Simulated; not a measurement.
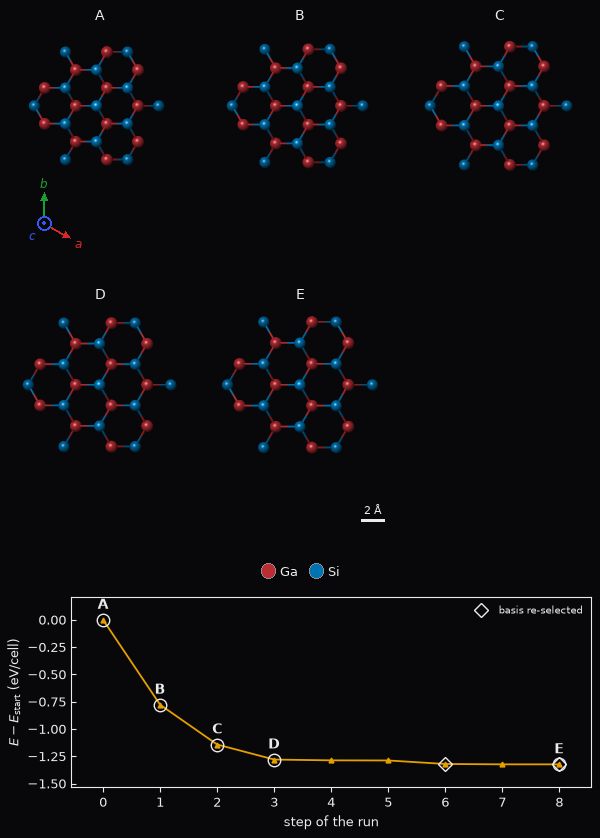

Frames of a relaxation of a crystal of GaSi₂ (a generated structure, set up in P-6m2) (coarse preliminary run), marked on the history of the run. Style: ball-and-stick. Shown: the atoms within 5.8 Å of the atom that moves most (axes of the cell of the calculation), along the c axis.

Computed with DFT PBE, scalar-relativistic, plane waves, PAW. Set-up: plane-wave cutoff 420 eV; k-point mesh 6 × 6 × 4; occupations gaussian; smearing width 0.1 eV; no spin polarisation; cell and atoms relaxed; force threshold 0.04 eV/Å; at most 70 steps.

Describe the path.

Answer. Over 6 accepted moves (8 points after the start) the energy falls by 1.323 eV per cell of the calculation. Largest force component: 1 eV/Å at the start, 0.0032 eV/Å at the end. The pressure goes from 29.89 to 0.34 GPa. The SCF was repeated twice at an unchanged geometry on a basis and grid sized afresh for the cell, which shifted the energy by 32.3 meV per cell of the calculation at most. The largest moves relative to the cell, 0.076 Å, are those of Si atoms. Ga stays in place. The drawn cell changes as follows: a = b 3.226 → 3.762 Å (+16.6 %), c 5.086 → 5.056 Å (−0.6 %); the volume changes by +35.2 %. Among the contacts that change: Ga–Si 2.330 → 2.539 Å, Si–Si 2.288 → 2.426 Å. Among the angles between lasting bonds that change: Si–Ga–Si 73.8° → 62.4°, Si–Ga–Si 87.7° → 95.6°, Ga–Si–Ga 87.7° → 95.6°. The space group stays P-6m2 (No. 187). Energy changes below include the shifts from bases selected anew. From step 0 to 1: volume +11.7 %, energy −0.778 eV per cell of the calculation. From step 1 to 2: Si atoms move most (0.03 Å), volume +9.5 %, energy −0.364 eV per cell of the calculation. From step 2 to 3: Si atoms move most (0.03 Å), volume +8.1 %, energy −0.138 eV per cell of the calculation. From step 3 to 8: volume +2.3 %, energy −43.9 meV per cell of the calculation.

```
step  E − E(0), meV/atom  largest force component, eV/Å  pressure, GPa  volume, Å³/atom                      note
   0                0.00                         1.0439          29.89           15.285                          
   1             -259.18                         0.1712          14.57           17.066                          
   2             -380.51                         0.0193           6.43           18.681                          
   3             -426.46                         0.0074           0.67           20.194                          
   4             -428.91                         0.0030          -0.04           20.520                          
   5             -429.23                         0.0186          -0.01           20.459                          
   6             -439.99                         0.0236           0.75           20.459  same geometry, new basis
   7             -441.07                         0.0033           0.34           20.663                          
   8             -441.10                         0.0032           0.34           20.663  same geometry, new basis
```

The PBE cell relaxation behind this (3 atoms in its input) needed 17 s on one thread of Arm Neoverse V2, with a peak memory of 0.33 GiB. The command was `dft run input.yaml --threads 1 --pin off --max-ram 2560MiB --backend cpu --events-out ev --progress --plain --runs-dir out`. The host was shared, so the time is rough. The program was a development build.
